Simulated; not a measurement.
Atomic actinium (Ac); electrons: [Rn] 6d1 7s2. It is put inside a hard spherical wall of varying radius. The calculation used the in-house radial solver at this level: scalar-relativistic Kohn-Sham, PBE, spin-unpolarised, spherical densities, finite nucleus. Wanted, and plotted below: the outer orbital energies, on a scale that is linear within ±10 eV and logarithmic beyond.

The levels rise as the wall closes in: 6d goes from −2.25 eV at 15 bohr to 389.9 eV at 1.5 bohr and passes zero between 7 and 6 bohr. On compression 6d drops below 7s between 6 and 5 bohr; the level of higher l rises less. The fastest to rise is 7d (by 859.2 eV), the slowest 6s (by 260.8 eV): the wall presses hardest on the most extended orbitals.

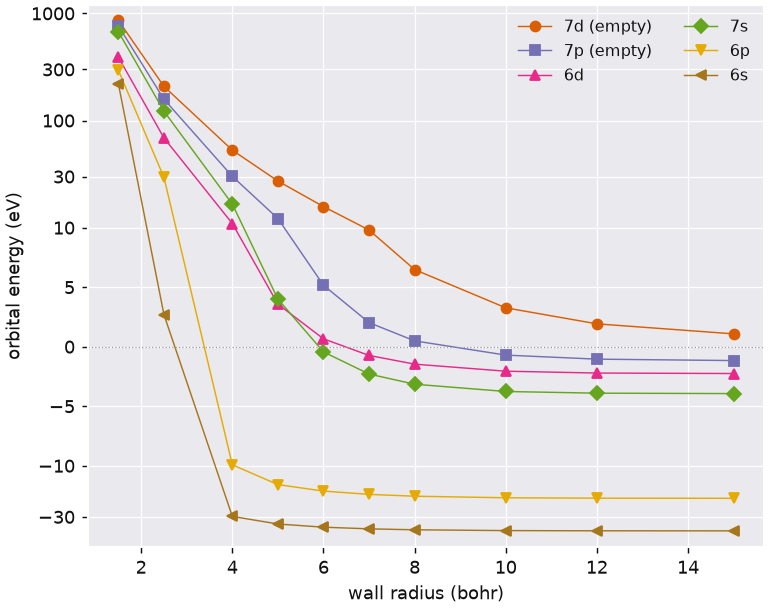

Run times: 10 timed runs behind this took 0.16 to 0.17 s of wall time each (median 0.17 s), on one thread (processor not recorded).
